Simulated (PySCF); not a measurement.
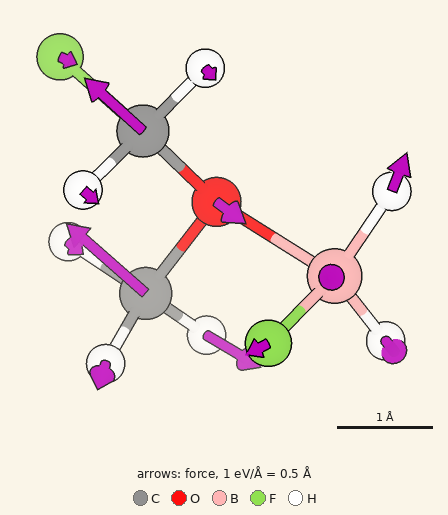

Starting geometry of C2H7BF2O with the computed forces as purple arrows. Style: ball-and-stick. Shown from a free direction.

The start comes from GFN2-xTB. Its atoms were then displaced at random by about 0.01 Å.

The calculation used PBE0-D3(BJ)/def2-SVP geometry optimisation, gas phase in PySCF. 

Question: What follows when this structure is relaxed?

Answer: It isn't relaxed: the largest force vector, on a C atom, is 2.26 eV/Å. The final displacements have little in common with the starting forces (cosine between the two patterns 0.24). Over 12 geometry steps the energy falls by 19.7 kJ/mol. The atom that moves furthest after the best rigid fit is an F atom (0.20 Å). Largest moves by element: F 0.20 Å, H 0.16 Å, O 0.13 Å, C 0.06 Å, B 0.04 Å. Near-neighbour distances that change, for instance: B–H 1.174 → 1.218 Å, C–H 1.051 → 1.095 Å, C–H 1.078 → 1.100 Å, C–F 1.367 → 1.348 Å. Among the angles between lasting bonds that change: B–O–C 108.9° → 114.0°, C–O–B 109.8° → 114.8°, F–B–H 110.5° → 115.0°.

The PBE0-D3(BJ)/def2-SVP geometry optimisation behind this (13 atoms in its input) took 62 s of wall time on one thread of Arm Neoverse V2, with a peak memory of 0.5 GiB. The host was shared, so the time is rough.
